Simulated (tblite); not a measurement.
**triplet Ge2NH7 at 3 levels**

We compute a comparison of 3 runs (GFN1-xTB, IPEA1-xTB, GFN2-xTB) of triplet Ge2NH7. 

The calculation is run with tblite 0.8.0.

16 further runs of the same task are left out: 16 set aside as unsound or not needed.

## 1. The system as given

Ge2NH7 has 10 atoms, charge 0, and is taken as a triplet. As SMILES of the parent species, `[GeH3][NH][GeH3]`. Geometry: relaxed at PBE0-D4/def2-TZVP. That shape belongs to the parent species and isn't relaxed for this state.

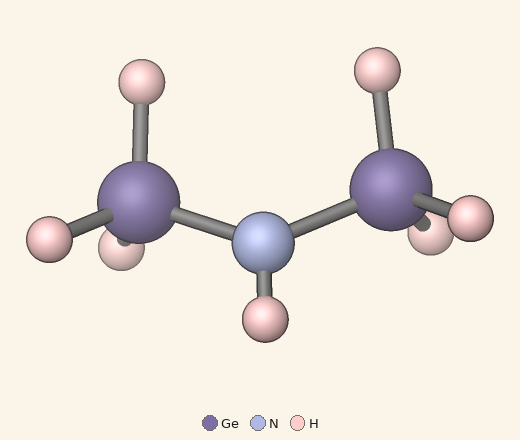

The structure, seen from a chosen angle (germanium purple, nitrogen light blue, hydrogen pink).

## 2. Energy and gradient at GFN1-xTB (run 1)

The input, script.py:

```python
"""GFN1-xTB energy and gradient with ASE"""
import json
import numpy as np
from ase import Atom, Atoms
from tblite.ase import TBLite
from ase.units import kcal, mol as mol_
from ase.units import Debye

atoms = Atoms([
    Atom("Ge", (-1.136700, 0.838400, -0.787900)),
    Atom("N", (0.497400, 0.029800, -0.565300)),
    Atom("Ge", (1.037800, -0.779200, 0.992600)),
    Atom("H", (-2.294900, -0.171700, -0.957500)),
    Atom("H", (-1.064200, 1.726200, -2.041700)),
    Atom("H", (-1.384200, 1.678300, 0.474600)),
    Atom("H", (0.850100, -0.415700, -1.400700)),
    Atom("H", (0.370500, -2.154500, 1.224800)),
    Atom("H", (0.645000, 0.168600, 2.136200)),
    Atom("H", (2.562400, -0.971400, 0.927800)),
])
start = atoms.get_positions()

atoms.calc = TBLite(
    method="GFN1-xTB",
    multiplicity=3,
    accuracy=0.1,
    spin_polarization=1.0,
)
print(f"E: {atoms.get_potential_energy() / (kcal / mol_):.6f} kcal/mol")
print(f"Dipole: {np.linalg.norm(atoms.get_dipole_moment()) / Debye:.4f} D")
for a, q in zip(atoms, atoms.get_charges()):
    print(f"{a.symbol}{a.index + 1} {q:+.4f}")
print("Forces (eV/angstrom):")
for a, F in zip(atoms, atoms.get_forces()):
    print(f"{a.symbol:<2} {F[0]:11.6f} {F[1]:11.6f} {F[2]:11.6f}")
json.dump(dict(energy=atoms.get_potential_energy(), forces=atoms.get_forces().tolist(), dipole=atoms.get_dipole_moment().tolist(), charges=atoms.get_charges().tolist(),
               symbols=atoms.get_chemical_symbols(), start=start.tolist(), final=atoms.positions.tolist()), open("results.json", "w"))
```

The run is started by

```console
$ python script.py
```

Standard output:

```text
------------------------------------------------------------
  cycle        total energy    energy error   density error
------------------------------------------------------------
      1     -9.871008430040  -9.9320858E+00   3.3643033E-01
      2     -10.01853248540  -1.4752406E-01   2.0203339E-01
      3     -10.10463457597  -8.6102091E-02   1.2924002E-01
      4     -10.12034958834  -1.5715012E-02   3.2522982E-02
      5     -10.12240825067  -2.0586623E-03   1.8597758E-02
      6     -10.12258483700  -1.7658632E-04   8.6828299E-03
      7     -10.12253405591   5.0781088E-05   3.8442586E-03
      8     -10.12253788753  -3.8316223E-06   3.4971576E-03
      9     -10.12268656109  -1.4867356E-04   5.2591624E-04
     10     -10.12268681215  -2.5105759E-07   1.9362213E-04
     11     -10.12268683794  -2.5794652E-08   7.4538985E-05
     12     -10.12268684329  -5.3488911E-09   2.3619895E-05
     13     -10.12268684366  -3.6459902E-10   6.5373960E-06
     14     -10.12268684368  -2.7911895E-11   3.1677142E-06
     15     -10.12268684369  -4.7375437E-12   9.5712374E-07
------------------------------------------------------------

 total:                                   0.008 sec
E: -6352.081896 kcal/mol
Dipole: 4.9947 D
Ge1 +0.1718
N2 -0.2885
Ge3 +0.1718
H4 -0.0187
H5 -0.0581
H6 -0.0555
H7 +0.2094
H8 -0.0187
H9 -0.0555
H10 -0.0581
Forces (eV/angstrom):
Ge   -1.294565    0.780948    0.753295
N    -0.164388   -0.837224   -0.560103
Ge   -0.162271   -0.061795    1.680435
H     0.955549    0.436468   -0.164475
H     0.065310   -0.488775    0.507815
H     0.277143   -0.401512   -0.886920
H     0.096122    0.228589    0.089979
H     0.509477    0.768924   -0.529980
H     0.412271   -0.501743   -0.775730
H    -0.694648    0.076119   -0.114317
```

Wall time 0.14 s (1 thread of Intel Xeon 6975P-C (Granite Rapids), shared host).

## 3. Energy and gradient at IPEA1-xTB (run 2)

The input, molecule.xyz:

```xyz
10

Ge    -1.136700     0.838400    -0.787900
N      0.497400     0.029800    -0.565300
Ge     1.037800    -0.779200     0.992600
H     -2.294900    -0.171700    -0.957500
H     -1.064200     1.726200    -2.041700
H     -1.384200     1.678300     0.474600
H      0.850100    -0.415700    -1.400700
H      0.370500    -2.154500     1.224800
H      0.645000     0.168600     2.136200
H      2.562400    -0.971400     0.927800
```

The input, job.py:

```python
# IPEA1-xTB energy and gradient with ASE
import json
import numpy as np
from ase.io import read
from tblite.ase import TBLite
from ase.units import kcal, mol as mol_
from ase.units import Debye

system = read("molecule.xyz")
start = system.get_positions()

system.calc = TBLite(
    method="IPEA1-xTB",
    multiplicity=3,
    accuracy=0.1,
    spin_polarization=1.0,
)
print(f"E: {system.get_potential_energy() / (kcal / mol_):.6f} kcal/mol")
print(f"Dipole: {np.linalg.norm(system.get_dipole_moment()) / Debye:.4f} D")
for a, q in zip(system, system.get_charges()):
    print(f"{a.symbol}{a.index + 1} {q:+.4f}")
print("Forces (eV/angstrom):")
for a, F in zip(system, system.get_forces()):
    print(f"{a.symbol:<2} {F[0]:11.6f} {F[1]:11.6f} {F[2]:11.6f}")
json.dump(dict(energy=system.get_potential_energy(), forces=system.get_forces().tolist(), dipole=system.get_dipole_moment().tolist(), charges=system.get_charges().tolist(),
               symbols=system.get_chemical_symbols(), start=start.tolist(), final=system.positions.tolist()), open("results.json", "w"))
```

The run is started by

```console
$ python job.py
```

Standard output:

```text
------------------------------------------------------------
  cycle        total energy    energy error   density error
------------------------------------------------------------
      1     -11.95608906419  -1.2061064E+01   3.0884198E-01
      2     -11.98419687381  -2.8107810E-02   1.8114424E-01
      3     -11.71869528577   2.6550159E-01   1.7228177E-01
      4     -11.96705610570  -2.4836082E-01   9.9793900E-02
      5     -12.03014153337  -6.3085428E-02   3.6090543E-02
      6     -12.03225304052  -2.1115071E-03   2.3886000E-02
      7     -12.03365235898  -1.3993185E-03   1.5993157E-02
      8     -12.03420459961  -5.5224062E-04   1.1506403E-02
      9     -12.03468084978  -4.7625018E-04   5.3412954E-03
     10     -12.03478071113  -9.9861346E-05   9.5745921E-04
     11     -12.03478362706  -2.9159310E-06   4.4702108E-04
     12     -12.03478488170  -1.2546446E-06   5.4451241E-05
     13     -12.03478487370   8.0065714E-09   5.8398145E-05
     14     -12.03478488347  -9.7764836E-09   3.0150121E-05
     15     -12.03478488722  -3.7454271E-09   7.7914209E-06
     16     -12.03478488740  -1.7968560E-10   2.6686287E-06
     17     -12.03478488742  -2.2815527E-11   1.5536163E-06
------------------------------------------------------------

 total:                                   0.009 sec
E: -7551.941533 kcal/mol
Dipole: 3.0072 D
Ge1 -0.2446
N2 -0.1200
Ge3 -0.2446
H4 +0.1032
H5 +0.0481
H6 +0.0578
H7 +0.1910
H8 +0.1032
H9 +0.0578
H10 +0.0481
Forces (eV/angstrom):
Ge   -1.049426    0.872157    0.732014
N    -0.246986   -0.801025   -0.426550
Ge   -0.060735    0.135945    1.541382
H     1.059954    0.684996   -0.040193
H    -0.296487   -0.543434    0.678023
H     0.144172   -0.558836   -0.967482
H     0.394885   -0.007948   -0.489784
H     0.594856    1.032046   -0.421428
H     0.352891   -0.713671   -0.795712
H    -0.893125   -0.100230    0.189731
```

It took 0.44 s on 1 thread of Intel Xeon 6975P-C (Granite Rapids), shared host; peak memory 0.091 GiB.

## 4. Energy and gradient at GFN2-xTB (run 3)

The input, xtb_job.py:

```python
import json
import numpy as np
from tblite.interface import Calculator

symbols = ["Ge", "N", "Ge", "H", "H", "H", "H", "H", "H", "H"]
numbers = np.array([32, 7, 32, 1, 1, 1, 1, 1, 1, 1])
positions = np.array([  # bohr
    [-2.148052, 1.584346, -1.488915],
    [0.939950, 0.056314, -1.068262],
    [1.961158, -1.472475, 1.875742],
    [-4.336732, -0.324466, -1.809413],
    [-2.011047, 3.262045, -3.858254],
    [-2.615759, 3.171527, 0.896864],
    [1.606456, -0.785559, -2.646939],
    [0.700144, -4.071415, 2.314537],
    [1.218873, 0.318608, 4.036833],
    [4.842234, -1.835680, 1.753288],
])

calc = Calculator("GFN2-xTB", numbers, positions, charge=0, uhf=2)
calc.set("verbosity", 0)
calc.set("accuracy", 0.1)
sp = calc.singlepoint()

print(f"Energy: {sp.get('energy') * 627.5095:.8f} kcal/mol")
eps = np.atleast_2d(sp.get("orbital-energies")) * 27.211386
occ = np.atleast_2d(sp.get("orbital-occupations"))
filled = occ.sum(axis=0) if eps.shape[0] == 1 else occ[0]
homo = np.nonzero(filled > 0.5)[0].max()
print("  MO   occupation   energy/eV")
for i in range(max(0, homo - 4), min(eps.shape[1], homo + 5)):
    print(f"{i + 1:4d} {filled[i]:10.4f} {eps[0, i]:12.4f}")
mu = sp.get("dipole") * 2.541746
print(f"Dipole moment: {np.linalg.norm(mu):.4f} D, components " + " ".join(f"{c:.4f}" for c in mu))
q = sp.get("charges")
g = sp.get("gradient")
print("atom     charge      dE/dx        dE/dy        dE/dz   (Eh/bohr)")
for i, s in enumerate(symbols):
    print(f"{s:<2}{i + 1:<3} {q[i]:9.4f} {g[i, 0]:12.7f} {g[i, 1]:12.7f} {g[i, 2]:12.7f}")
print(f"gradient norm {np.linalg.norm(g):.6f} Eh/bohr")
out = {k: np.asarray(sp.get(k)).tolist() for k in ("energy", "gradient", "charges", "dipole", "orbital-energies", "orbital-occupations")}
out.update(symbols=symbols, positions=(positions * 0.529177210903).tolist())
json.dump(out, open("results.json", "w"))
```

The run is started by

```console
$ python xtb_job.py
```

Standard output:

```text
Energy: -6324.05282216 kcal/mol
  MO   occupation   energy/eV
   7     2.0000     -11.7725
   8     2.0000     -11.6244
   9     1.9997     -11.5607
  10     1.0003     -11.1425
  11     1.0000      -3.8603
  12     0.0000      -3.0958
  13     0.0000      -3.0683
  14     0.0000      -2.5145
  15     0.0000      -2.1678
Dipole moment: 1.7332 D, components -0.0272 -1.2993 -1.1468
atom     charge      dE/dx        dE/dy        dE/dz   (Eh/bohr)
Ge1      0.0756    0.0559011   -0.0460596    0.0191069
N 2     -0.2847   -0.0073053    0.0128501    0.0205981
Ge3      0.0757   -0.0392562    0.0247503   -0.0587949
H 4      0.0321   -0.0057236   -0.0090000   -0.0007618
H 5     -0.0188    0.0089925    0.0034075   -0.0104710
H 6     -0.0224   -0.0016361    0.0092718    0.0124504
H 7      0.1517   -0.0127020    0.0011861    0.0165903
H 8      0.0321   -0.0060410   -0.0087722   -0.0010239
H 9     -0.0224   -0.0031275    0.0103743    0.0112200
H 10    -0.0188    0.0108981    0.0019915   -0.0089140
gradient norm 0.115857 Eh/bohr
```

Wall time 0.1 s (1 thread of Intel Xeon 6975P-C (Granite Rapids), shared host).

## 5. Overview of the runs

| run | level | spin polarization | energy (Eh) | dipole moment (D) | largest force (eV/Å) | wall time |
| --- | --- | --- | --- | --- | --- | --- |
| 1 | GFN1-xTB | 1 | -10.122687 | 4.99 | 1.689 | 0.14 s |
| 2 | IPEA1-xTB | 1 | -12.034785 | 3.01 | 1.549 | 0.44 s |
| 3 | GFN2-xTB | – | -10.078019 | 1.73 | 3.852 | 0.1 s |

## 6. Summary of results

| quantity | value |
| --- | --- |
| run 3: total energy | -10.07802 Eh |
| run 3: dipole moment | 1.73 D |
| run 3: HOMO energy (as the program lists it) | -3.86 eV |
| run 3: LUMO energy (as the program lists it) | -3.10 eV |
| run 3: largest force on an atom | 3.852 eV/Å |

**Reading.** The dipole moment (its size) runs from 1.73 D (GFN2-xTB) to 4.99 D (GFN1-xTB). Force-field and semi-empirical energies have zeros of their own, so their totals don't compare. All runs together took 0.68 s, the longest 0.44 s.
